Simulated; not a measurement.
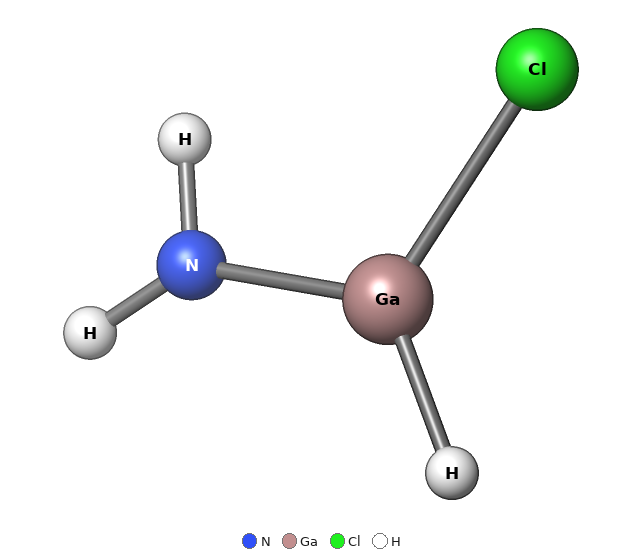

Geometry: moved along internal coordinates away from the minimum. Properties computed with RHF-CCSD(T), frozen core with filled d shells/def2-TZVPP.

What does the calculation give?

The species is ClGaH₃N (`[NH2][GaH][Cl]`).
- T1 diagnostic: 0.010

Time and hardware: the run behind this (6 atoms in its input) took 12 s of wall time on 2 threads (processor not recorded). The program was a development build.
